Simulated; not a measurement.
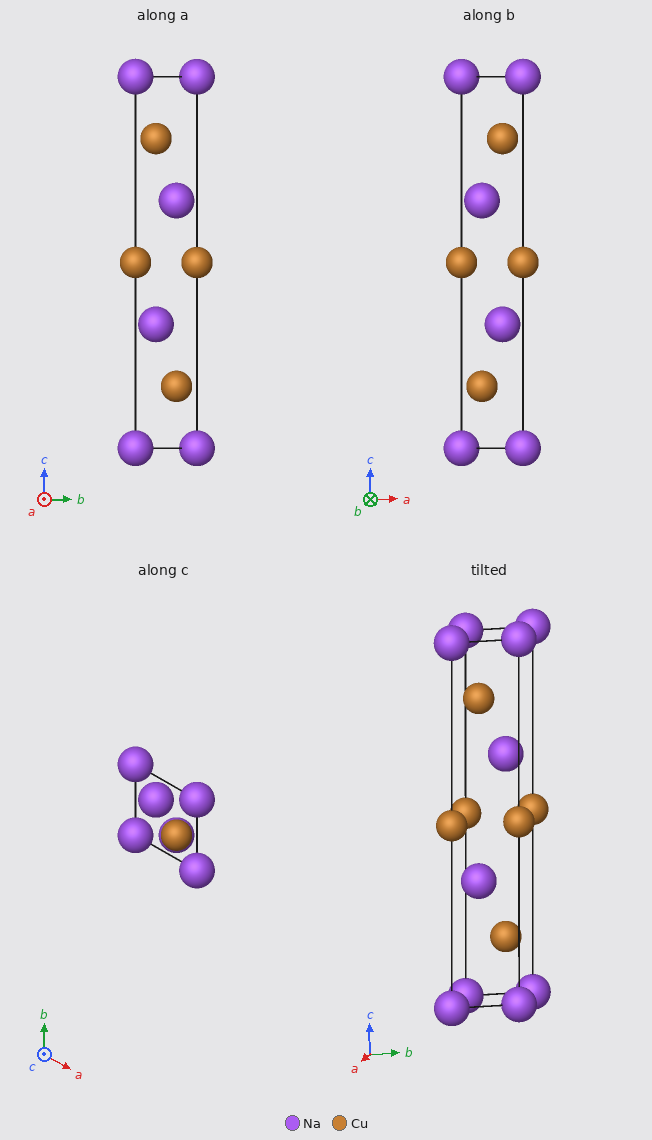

Spheres-only drawing of the structure, looking along the a axis, along the b axis, along the c axis and slightly off an axis. The lines enclose the drawn cell (a repeat of the simulation cell); boundary atoms appear with their images.

Lattice parameters: a = 2.859 Å, b = 2.859 Å, c = 14.979 Å, α = 90.20°, β = 89.80°, γ = 119.83°. Put a along x and b in the xy plane.

Question: Write down what is shown as a POSCAR file.

Answer:
```
Na Cu
1.0
     2.859    0.000    0.000
    -1.422    2.480    0.000
     0.053   -0.031   14.978
Na Cu
3 3
Direct
  0.0000 0.0000 0.0000
  0.6667 0.3333 0.3333
  0.3333 0.6667 0.6667
  0.3333 0.6667 0.1667
  0.0000 0.0000 0.5000
  0.6667 0.3333 0.8333
```

The starting point was a structure type filled with these elements by a generator (whether the compound takes this form wasn't checked). Earlier steps of the study may have refined or changed the cell and positions. It was run through an electronic-structure code as a DFT input.

Time and hardware: the PBE phonon run behind this needed 4 min of wall time on one thread (processor not recorded). The program was a development build.
